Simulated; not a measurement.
Run report: NO, single-point calculation

NO, multiplicity 2, SMILES [N]=O, computed with BCCD(T)/STO-3G, UHF.

The geometry comes from this level: GFN2-xTB.

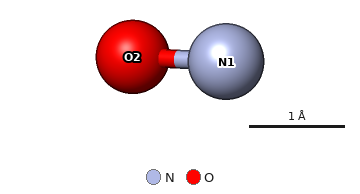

The input geometry (ball-and-stick view, seen at a tilt; atoms are numbered from 1 in the order of the input). Bond lengths as drawn: N–O 1.16 Å.

### The input
```yaml
crystal:
  periodic: [false, false, false]
  atoms:
    - {symbol: N, position_ang: [-0.490230, 0.179450, -0.247330]}
    - {symbol: O, position_ang: [0.490230, -0.179450, 0.247330]}
basis:
  gaussian: {orbitals: STO-3G}
magnetization: {spin_polarized: true, initial_magnetization: 1}
correlation: {method: bccd_t, frozen_orbitals: {"N": 1, O: 1}}
accuracy: high
scf: {omitted_lower_state_checks: [cluster_reference, increment]}
```

Run on 1 thread of Arm Neoverse V1, 24 GiB of memory available, shared host.

Run as:
```bash
dft run in.yaml --threads 1 --pin off --max-ram 2610MiB --events-out events.jsonl --progress --plain --runs-dir runs
```

### The program's output
```
Functional definition: HF
  name "HF"
  exchange = exact_x
  correlation = 0
these checks for a lower state are left out or cut short: cluster_reference, increment
149 factors; integrals over basis functions are off by at most 2.3e-8 eV
mean field evaluation 1: about -3470.0485 eV, gradient 4.1e0 eV
mean field evaluation 2: about -3470.1038 eV, gradient 4.2e0 eV
mean field evaluation 4: about -3470.1809 eV, gradient 8.9e-1 eV
mean field evaluation 8: about -3470.2016 eV, gradient 2.8e-1 eV
mean field evaluation 16: about -3470.3188 eV, gradient 3.5e-6 eV
mean field evaluation 32: about -3470.3188 eV, gradient 2.5e-8 eV
mean field -3470.31884118 eV, -127.5318651467 hartree, gradient 1.5e-8 eV, S^2 0.986399; 2 other end points of the search recorded, 0 dependent functions left out
2 core orbitals not correlated: weight in the atoms' cores, before any rotation towards them, 1.000 or more for the frozen orbitals, at most 0.000 for the correlated occupied ones
reference -3470.31884118 eV, -127.5318651467 hartree; 6, 5 occupied and 2, 3 virtual orbitals, 149 factors
second order -2.43818551 eV of doubles, -0.00000000 eV of singles
cycle   1  -2.80124158 eV  change   -3.6e-1 eV  update   9.2e-2
cycle   2  -3.21538425 eV  change   -4.1e-1 eV  update   6.9e-2
cycle   3  -3.57541515 eV  change   -3.6e-1 eV  update   4.8e-2
cycle   4  -3.20889871 eV  change    3.7e-1 eV  update   2.4e-2
cycle   5  -3.34892668 eV  change   -1.4e-1 eV  update   1.8e-2
cycle   6  -3.36263223 eV  change   -1.4e-2 eV  update   5.5e-3
cycle   7  -3.35037634 eV  change    1.2e-2 eV  update   1.6e-3
cycle   8  -3.36089766 eV  change   -1.1e-2 eV  update   8.7e-4
cycle   9  -3.35856263 eV  change    2.3e-3 eV  update   4.8e-4
cycle  10  -3.35787113 eV  change    6.9e-4 eV  update   1.4e-4
cycle  11  -3.35829936 eV  change   -4.3e-4 eV  update   4.0e-5
cycle  12  -3.35820295 eV  change    9.6e-5 eV  update   1.3e-5
cycle  13  -3.35822199 eV  change   -1.9e-5 eV  update   3.9e-6
cycle  14  -3.35821828 eV  change    3.7e-6 eV  update   1.4e-6
cycle  15  -3.35821922 eV  change   -9.4e-7 eV  update   3.5e-7
cycle  16  -3.35821915 eV  change    7.5e-8 eV  update   1.8e-7
cycle  17  -3.35821925 eV  change   -1.0e-7 eV  update   7.1e-8
cycle  18  -3.35821912 eV  change    1.3e-7 eV  update   5.0e-8
cycle  19  -3.35821845 eV  change    6.7e-7 eV  update   6.4e-8
cycle  20  -3.35821835 eV  change    1.0e-7 eV  update   3.7e-8
cycle  21  -3.35821832 eV  change    2.7e-8 eV  update   1.5e-8
cycle  22  -3.35821831 eV  change    8.7e-9 eV  update   7.7e-9
cycle  23  -3.35821831 eV  change    1.9e-9 eV  update   2.3e-9
cycle  24  -3.35821831 eV  change   6.1e-10 eV  update   1.0e-9
perturbative correction -0.10212734 eV, -0.0037531104 hartree
Total energy: -3473.77918682 eV, -127.6590305036 hartree
Checks for a lower state left out: cluster_reference, increment
```

### Results in brief

- outcome: converged
- total energy: −127.659031 hartree
- SCF energy: −127.531865 hartree
- MP2 energy: −127.621467 hartree
- correlation energy: −0.127165 hartree
- (T) correction: −0.003753 hartree
- basis functions: 10
- T1 diagnostic: 0.079
- ⟨S²⟩: 0.986
- SCF solution under orbital rotations: stable
- peak memory: 0.079 GiB

### Notes

⟨S²⟩ is 0.99 against 0.75 for a pure state: the solution is spin-contaminated.

Run time: the run behind this (2 atoms in its input) took 0.36 s on one thread of Arm Neoverse V1. The machine was shared with other jobs. The program was a development build.
